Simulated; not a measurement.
**Geometry relaxation, with input and output: BNH$_{4}$F (part 2 of 2)**

Continued. System: BNH$_{4}$F, multiplicity 2. Method: UKS PBE-D4/def2-SVP. The run did not end well. The input holds or restrains some coordinates. It belongs to a series of runs on one base structure; here: pulled along the bonds that form and break, towards end B.

Geometry of the input (Å):
```
B  0.0000  0.0000  0.0000
F  0.0000  0.0000  1.5700
H  1.0305  0.0000  -0.5950
N  -1.3423  0.0000  -0.7750
H  -2.0112  -0.8164  -0.6764
H  -1.5914  0.8164  -1.4036
H  0.0000  0.0000  2.7900
```

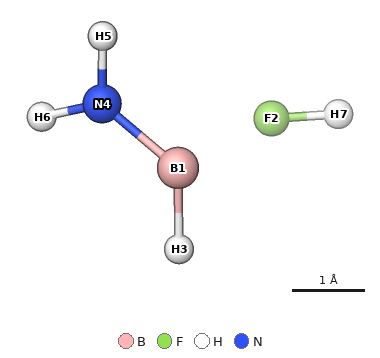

Fig. 1: The geometry at step 13 of the log (ball-and-stick view, seen at a tilt; atoms are numbered from 1 in the order of the input).

### Trajectory as extended XYZ (Å, eV, eV/Å), 25 frames, from step=1 to step=25
```
7
Properties=species:S:1:pos:R:3:forces:R:3 step=1 energy=-4935.95487
B     0.0000    0.0000    0.0000   -3.8018  -0.3817  -0.5892
F     0.0000    0.0000    1.5700   -0.0308  -0.8186  -4.3389
H     1.0305    0.0000   -0.5950    0.7071   0.6879   0.1930
N    -1.3423    0.0000   -0.7750    2.2575   0.0391   1.5900
H    -2.0112   -0.8164   -0.6764    0.5642   1.6687   0.1055
H    -1.5914    0.8164   -1.4036    0.2890  -1.5552   0.5137
H     0.0000    0.0000    2.7900    0.0147   0.3598   2.5259
7
Properties=species:S:1:pos:R:3:forces:R:3 step=2 energy=-4936.19792
B    -0.0236   -0.0383   -0.1734   -2.2940  -1.4912  -1.1777
F    -0.0111   -0.0508    1.7546    0.0077  -0.2363   1.4591
H     1.0701    0.0585   -0.6513    0.2871   0.9431   0.2581
N    -1.3367   -0.0016   -0.7995    2.0532   0.2549   1.0907
H    -2.0260   -0.7613   -0.6459    0.1765   0.9032   0.0772
H    -1.5869    0.7765   -1.4311   -0.2300  -0.5745  -0.0772
H    -0.0002    0.0169    2.8567   -0.0005   0.2007  -1.6301
7
Properties=species:S:1:pos:R:3:forces:R:3 step=3 energy=-4936.66657
B    -0.0471   -0.0755   -0.3271    0.3189  -2.0214  -0.3230
F    -0.0081   -0.0534    1.9495   -0.0395  -0.2538  -3.5277
H     1.0843    0.0815   -0.6586    0.2614   0.9479   0.1328
N    -1.3288    0.0056   -0.8024   -0.0378   0.3441  -0.0057
H    -2.0216   -0.7432   -0.6431    0.0507   0.6147  -0.0216
H    -1.5924    0.7671   -1.4346   -0.6072  -0.0451  -0.2701
H    -0.0007    0.0179    2.8264    0.0534   0.4136   4.0153
7
Properties=species:S:1:pos:R:3:forces:R:3 step=4 energy=-4937.12203
B    -0.0259   -0.2185   -0.4573    0.2411  -1.2223   0.1619
F     0.0052   -0.0327    2.0156   -0.0020   0.0060  -0.5880
H     1.1061    0.1507   -0.6667   -0.2775   0.5760  -0.0954
N    -1.3379    0.0089   -0.8201    0.4434   0.1692  -0.2296
H    -2.0457   -0.7168   -0.6633   -0.0458   0.3548  -0.0266
H    -1.6158    0.7828   -1.4342   -0.3706   0.0397  -0.0336
H    -0.0003    0.0255    2.9360    0.0115   0.0766   0.8113
7
Properties=species:S:1:pos:R:3:forces:R:3 step=5 energy=-4937.29942
B    -0.0068   -0.3987   -0.5281    1.0304   0.0345   0.1744
F    -0.0049    0.0468    1.9989   -0.0241   0.1017  -0.0053
H     1.0642    0.2418   -0.6303   -0.7878  -0.2720  -0.1273
N    -1.2963   -0.0512   -0.8638   -0.4717   0.4025  -0.3651
H    -2.0811   -0.6831   -0.6617    0.1151   0.2119  -0.1740
H    -1.5861    0.8322   -1.3347    0.1156  -0.4366   0.3472
H    -0.0033    0.0122    2.9297    0.0226  -0.0422   0.1499
7
Properties=species:S:1:pos:R:3:forces:R:3 step=6 energy=-4937.20391 accepted=F
B    -0.0066   -0.3951   -0.4755    0.0739   0.0647  -0.3116
F    -0.0655   -0.1355    2.0195    0.3958   0.8648   2.9603
H     1.0125    0.2665   -0.6488   -0.2653  -0.0639   0.0540
N    -1.2871   -0.0689   -0.9137   -0.0965   0.3443   0.0513
H    -2.0916   -0.6798   -0.7267    0.1391   0.1728  -0.1002
H    -1.5642    0.8517   -1.3162    0.1722  -0.5363   0.1943
H     0.0882    0.1611    2.9714   -0.4192  -0.8465  -2.8480
7
Properties=species:S:1:pos:R:3:forces:R:3 step=7 energy=-4937.32861
B    -0.0082   -0.4090   -0.4680   -0.1648  -0.1241  -0.3086
F    -0.0220    0.0389    2.0264   -0.1417   0.1089  -1.0090
H     0.9953    0.2472   -0.6525    0.0095   0.0944   0.0636
N    -1.2912   -0.0615   -0.8780    0.0565  -0.0889   0.0777
H    -2.0918   -0.6893   -0.7532    0.0706   0.1413  -0.0158
H    -1.5504    0.8397   -1.3027    0.0386  -0.0900   0.0430
H     0.0539    0.0340    2.9380    0.1312  -0.0415   1.1491
7
Properties=species:S:1:pos:R:3:forces:R:3 step=8 energy=-4937.34782
B     0.0081   -0.4384   -0.4849   -0.1329   0.0968  -0.2545
F    -0.0676    0.0585    1.9937   -0.1035   0.1187  -0.1299
H     0.9899    0.2608   -0.6529    0.0135  -0.0314   0.0397
N    -1.2790   -0.0678   -0.8614    0.0311  -0.1520   0.0438
H    -2.0881   -0.6819   -0.7324    0.0454   0.0760  -0.0280
H    -1.5342    0.8424   -1.2662    0.0574  -0.0515   0.0574
H     0.0565    0.0262    2.9141    0.0889  -0.0565   0.2714
7
Properties=species:S:1:pos:R:3:forces:R:3 step=9 energy=-4937.35851
B     0.0017   -0.4579   -0.4908   -0.0309   0.0005  -0.1505
F    -0.0817    0.1105    1.9695   -0.1412   0.1654  -0.2129
H     0.9819    0.2522   -0.5994    0.0266  -0.0164  -0.0004
N    -1.2805   -0.0807   -0.8655    0.0337  -0.1087   0.0363
H    -2.0930   -0.6934   -0.7747   -0.0022   0.0074  -0.0196
H    -1.5264    0.8545   -1.2062   -0.0071   0.0562  -0.0063
H     0.0835    0.0148    2.8770    0.1211  -0.1043   0.3535
7
Properties=species:S:1:pos:R:3:forces:R:3 step=10 energy=-4937.36023
B    -0.0005   -0.4614   -0.4836   -0.0085  -0.0306  -0.1391
F    -0.0914    0.1458    1.9652   -0.2557   0.2866  -0.6922
H     0.9820    0.2466   -0.5823    0.0219  -0.0087   0.0012
N    -1.2802   -0.0842   -0.8643    0.0284  -0.0572   0.0243
H    -2.0937   -0.6963   -0.7872   -0.0178  -0.0208  -0.0066
H    -1.5257    0.8567   -1.1896   -0.0027   0.0543  -0.0157
H     0.0951   -0.0072    2.8519    0.2344  -0.2236   0.8281
7
Properties=species:S:1:pos:R:3:forces:R:3 step=11 energy=-4937.31728 accepted=F
B    -0.0060   -0.4838   -0.4602    0.1242   0.0301   0.0297
F    -0.1999    0.3068    1.9457    1.0023  -1.0331   2.3822
H     0.9751    0.2358   -0.5155   -0.0094  -0.0742  -0.0355
N    -1.2754   -0.1010   -0.8601   -0.0450   0.0490  -0.0588
H    -2.0969   -0.7044   -0.8158   -0.0244  -0.0419   0.0003
H    -1.5039    0.8581   -1.1445   -0.0249   0.0036  -0.0264
H     0.1927   -0.1114    2.7605   -1.0228   1.0665  -2.2915
7
Properties=species:S:1:pos:R:3:forces:R:3 step=12 energy=-4937.38402
B    -0.0056   -0.4718   -0.4667    0.0544  -0.0715  -0.0813
F    -0.1223    0.2373    1.9535   -0.2421   0.3425  -0.3882
H     0.9808    0.2341   -0.5389    0.0052  -0.0072  -0.0063
N    -1.2793   -0.0946   -0.8616   -0.0130   0.0753  -0.0182
H    -2.0954   -0.7049   -0.8165   -0.0304  -0.0611   0.0154
H    -1.5219    0.8601   -1.1506    0.0065   0.0086  -0.0272
H     0.1293   -0.0602    2.7908    0.2193  -0.2865   0.5058
7
Properties=species:S:1:pos:R:3:forces:R:3 step=13 energy=-4937.41185
B    -0.0087   -0.4636   -0.4362    0.1017   0.0172  -0.0023
F    -0.1751    0.2968    1.9663   -0.0529   0.1106   0.2144
H     0.9852    0.2366   -0.5157   -0.0439  -0.0558  -0.0355
N    -1.2770   -0.0931   -0.8543   -0.0242   0.0696  -0.0604
H    -2.0943   -0.6997   -0.7845   -0.0372  -0.0468  -0.0020
H    -1.5150    0.8476   -1.1921    0.0245  -0.0316   0.0042
H     0.1706   -0.1246    2.7265    0.0320  -0.0631  -0.1185
7
Properties=species:S:1:pos:R:3:forces:R:3 step=14 energy=-4937.45378
B    -0.0215   -0.4273   -0.3570   -0.0787  -0.0186  -0.0608
F    -0.2146    0.3672    2.0269   -0.0574   0.1324   0.1657
H     0.9805    0.2428   -0.4998    0.0383   0.0174   0.0105
N    -1.2764   -0.0915   -0.8474   -0.0275  -0.0078  -0.0223
H    -2.1001   -0.6899   -0.7506    0.0458   0.0337   0.0146
H    -1.4985    0.8150   -1.2790    0.0400  -0.0715   0.0098
H     0.2162   -0.2163    2.6169    0.0395  -0.0857  -0.1175
7
Properties=species:S:1:pos:R:3:forces:R:3 step=15 energy=-4937.50779
B    -0.0344   -0.3795   -0.2817    0.1030   0.0460   0.0827
F    -0.2544    0.4118    2.1018   -0.0251   0.1179   0.1961
H     0.9814    0.2707   -0.4635   -0.0707  -0.0703  -0.0218
N    -1.2763   -0.0861   -0.8204    0.0296   0.0106  -0.1265
H    -2.1106   -0.6528   -0.6687   -0.0427  -0.0469   0.0184
H    -1.4621    0.7421   -1.3977    0.0004   0.0092   0.0261
H     0.2420   -0.3063    2.4401    0.0055  -0.0664  -0.1750
7
Properties=species:S:1:pos:R:3:forces:R:3 step=16 energy=-4937.55315
B    -0.0220   -0.3866   -0.2430   -0.1786   0.0222   0.0003
F    -0.2858    0.4725    2.1139    0.1446  -0.1162   0.2520
H     0.9916    0.2431   -0.4349    0.1378   0.0668   0.0037
N    -1.2602   -0.0931   -0.7931    0.0730  -0.1482  -0.0052
H    -2.0869   -0.6761   -0.6529   -0.0364   0.0409   0.0223
H    -1.4570    0.7619   -1.3240    0.0099  -0.0099  -0.0416
H     0.2058   -0.3216    2.2440   -0.1503   0.1445  -0.2315
7
Properties=species:S:1:pos:R:3:forces:R:3 step=17 energy=-4937.62879
B    -0.0731   -0.3044   -0.1437    0.0879  -0.0104  -0.0405
F    -0.1910    0.4606    2.2599   -0.2625   0.6503   0.3281
H     0.9622    0.2927   -0.3704   -0.0338  -0.0256   0.0282
N    -1.2684   -0.1086   -0.8117   -0.1326   0.0615  -0.0372
H    -2.1323   -0.6252   -0.6373    0.0466  -0.0800   0.1032
H    -1.4197    0.6507   -1.4861    0.0986   0.0004  -0.0206
H     0.2077   -0.3658    2.0993    0.1957  -0.5960  -0.3612
7
Properties=species:S:1:pos:R:3:forces:R:3 step=18 energy=-4937.67205 accepted=F
B    -0.0737   -0.2743   -0.0916   -0.0594   0.1320  -0.0720
F    -0.1572    0.4715    2.3232    0.4563  -1.2093  -0.4183
H     0.9641    0.3037   -0.3415    0.0224  -0.0405   0.0343
N    -1.2633   -0.1068   -0.7795   -0.1206   0.1097  -0.1716
H    -2.1298   -0.6215   -0.6025    0.0901  -0.0171   0.1271
H    -1.3968    0.6080   -1.5138    0.1535  -0.2012   0.1918
H     0.1423   -0.3806    1.9157   -0.5424   1.2265   0.3086
7
Properties=species:S:1:pos:R:3:forces:R:3 step=19 energy=-4937.66349
B    -0.0677   -0.2953   -0.1254    0.0060   0.0277  -0.0533
F    -0.1949    0.4570    2.2773   -0.1469   0.4412   0.3353
H     0.9686    0.2925   -0.3610    0.0044  -0.0146   0.0160
N    -1.2650   -0.1046   -0.7919   -0.0607  -0.0686   0.0417
H    -2.1269   -0.6232   -0.6099    0.0542  -0.0361   0.0899
H    -1.4072    0.6345   -1.4869    0.0625   0.0526  -0.0716
H     0.1787   -0.3611    2.0078    0.0804  -0.4022  -0.3580
7
Properties=species:S:1:pos:R:3:forces:R:3 step=20 energy=-4937.69848
B    -0.0446   -0.2580   -0.1115   -0.0492  -0.0093  -0.1085
F    -0.2117    0.4377    2.3040   -0.0525   0.2512   0.2945
H     0.9925    0.2993   -0.4024    0.0305   0.0113   0.0543
N    -1.2507   -0.1032   -0.7717   -0.0673  -0.0564   0.0751
H    -2.1126   -0.6031   -0.5384    0.0814   0.0080   0.0641
H    -1.3998    0.5994   -1.5036    0.0543   0.0005  -0.0526
H     0.1126   -0.3721    1.9336    0.0027  -0.2052  -0.3269
7
Properties=species:S:1:pos:R:3:forces:R:3 step=21 energy=-4937.73619
B    -0.0436   -0.2538   -0.0904    0.0154   0.1918  -0.1256
F    -0.1824    0.4190    2.3376    0.0001   0.0750   0.1774
H     1.0006    0.3056   -0.3725   -0.0650  -0.0883   0.0379
N    -1.2498   -0.1006   -0.7483    0.0812  -0.0191  -0.0281
H    -2.1069   -0.6009   -0.5103   -0.0394  -0.0249   0.0771
H    -1.3867    0.5744   -1.5100    0.0408  -0.0471   0.0104
H     0.0543   -0.3437    1.8038   -0.0330  -0.0874  -0.1491
7
Properties=species:S:1:pos:R:3:forces:R:3 step=22 energy=-4937.74564
B    -0.0801   -0.1199   -0.0528    0.1679  -0.2435  -0.0288
F    -0.1153    0.3167    2.4300   -0.1388   0.6309   0.8024
H     1.0032    0.3336   -0.3596   -0.0971   0.0561  -0.0342
N    -1.2611   -0.0974   -0.7618    0.0836   0.1393  -0.0226
H    -2.1343   -0.5281   -0.4525    0.0077   0.0091   0.0122
H    -1.3480    0.4264   -1.6387   -0.1111  -0.0143  -0.0691
H     0.0212   -0.3312    1.7454    0.0878  -0.5776  -0.6599
7
Properties=species:S:1:pos:R:3:forces:R:3 step=23 energy=-4937.73170 accepted=F
B    -0.0675   -0.1361   -0.0390   -0.0824   0.0757  -0.3360
F    -0.1203    0.2716    2.4469   -0.2269   0.9357   1.2983
H     0.9925    0.3503   -0.3562    0.1026  -0.0172  -0.0406
N    -1.2469   -0.0875   -0.7533   -0.1530  -0.1122   0.1134
H    -2.1315   -0.4916   -0.4336    0.0848  -0.0393   0.0532
H    -1.3530    0.3841   -1.6554    0.0832   0.1062  -0.0881
H     0.0123   -0.2907    1.7005    0.1917  -0.9489  -1.0002
7
Properties=species:S:1:pos:R:3:forces:R:3 step=24 energy=-4937.75311
B    -0.0577   -0.1377   -0.0560   -0.0388  -0.0270  -0.1530
F    -0.1326    0.3075    2.4300   -0.1446   0.6282   0.8002
H     1.0071    0.3400   -0.3796    0.0131   0.0017  -0.0169
N    -1.2531   -0.0790   -0.7431    0.0359   0.0443  -0.1705
H    -2.1189   -0.5246   -0.4305    0.0272   0.0288   0.0095
H    -1.3556    0.4185   -1.6398   -0.0172  -0.0700   0.1704
H    -0.0036   -0.3249    1.7289    0.1243  -0.6060  -0.6397
7
Properties=species:S:1:pos:R:3:forces:R:3 step=25 energy=-4937.75072
B    -0.0411   -0.1347   -0.0670    0.2280  -0.0607  -0.1162
F    -0.2048    0.2985    2.4152   -0.2366   0.7040   0.8899
H     1.0251    0.3292   -0.4185   -0.0570   0.0067   0.0285
N    -1.2416   -0.0821   -0.7369   -0.0946  -0.0030  -0.0441
H    -2.1038   -0.5121   -0.3971   -0.0198   0.0027   0.0199
H    -1.3666    0.4243   -1.6192   -0.0237   0.0211  -0.0402
H     0.0185   -0.3232    1.7335    0.2036  -0.6709  -0.7376
```

### What the run reported

```tsv
quantity	value
outcome	not converged
hardware	1 thread of Arm Neoverse V1, 24 GiB of memory available, shared host
wall time	57 s
peak memory	0.14 GiB
```

The run did not converge: “geometry relaxation did not converge after 25 steps: max|allowed force component| = 8.90e-1 eV/Å without the restraints, 2.18e-1 eV/Å with the forces of `relax.restrain` added, the figure compared with `relax.f_tol` (threshold 1.5e-1). Raise `relax.max_steps` over both its present limit and 25, loosen `relax.f_tol`, or start from a geometry closer to equilibrium …” Its last values aren't those of a finished run.
